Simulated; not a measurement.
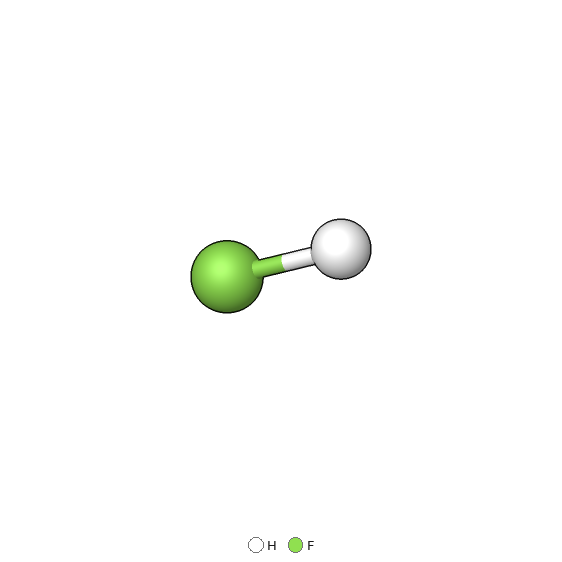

Harmonic vibrations computed with RKS PBE0-D4/def2-TZVP at a stationary point of the same level.

### Minimum or transition state?

A minimum: no imaginary frequency, and the lowest mode lies at 4154 cm⁻¹.

### How many vibrational modes are there, and where do they lie?

1 modes: 4154 cm⁻¹.

The PBE0-D4/def2-TZVP vibrational analysis behind this (2 atoms in its input) needed 0.9 s of wall time on 4 threads of AMD EPYC 7R13. The host was shared with other jobs. The program was a development build.
